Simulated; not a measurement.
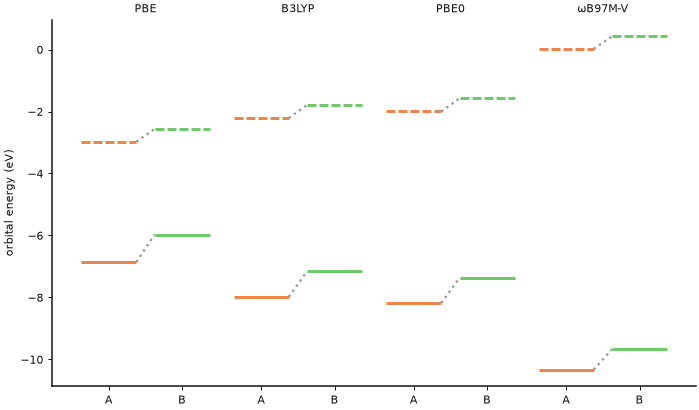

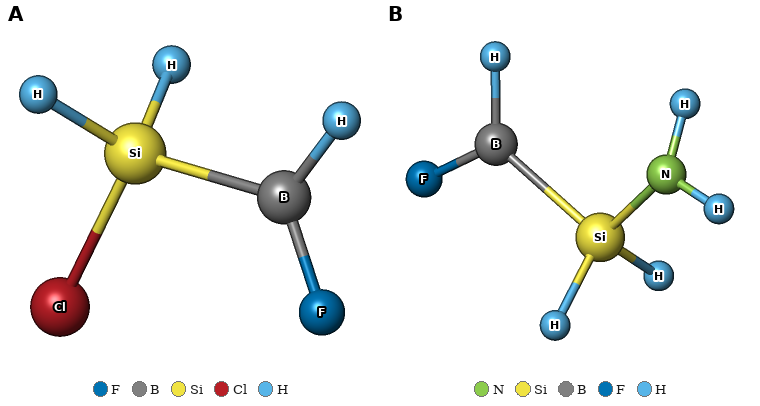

One change: A, BSiH₃ClF (SMILES FB[SiH2]Cl), becomes B, BSiNH₅F (SMILES N[SiH2]BF). Cl on Si is replaced by NH₂. HOMO (solid) and LUMO (dashed) computed in def2-TZVPP at PBE0-D4/def2-TZVP geometries, both minima by their frequencies, gas phase. Empty levels above zero depend strongly on the basis.

Q: What does the change do to HOMO and LUMO?

A: PBE: the HOMO rises by 0.89 eV, the LUMO rises by 0.42 eV, and the separation goes from 3.88 to 3.41 eV. B3LYP: the HOMO rises by 0.83 eV, the LUMO rises by 0.42 eV, and the separation goes from 5.77 to 5.37 eV. PBE0: the HOMO rises by 0.81 eV, the LUMO rises by 0.43 eV, and the separation goes from 6.18 to 5.80 eV. ωB97M-V: the HOMO rises by 0.66 eV, the LUMO rises by 0.41 eV, and the separation goes from 10.35 to 10.10 eV.

Q: Do the functionals agree on the effect?

A: They agree on the direction for both levels; the HOMO shift lies between 0.66 and 0.89 eV and the LUMO shift between 0.41 and 0.43 eV, while the separations themselves differ by up to 6.7 eV between functionals.

Known limits of this run: one conformer of each flexible molecule.
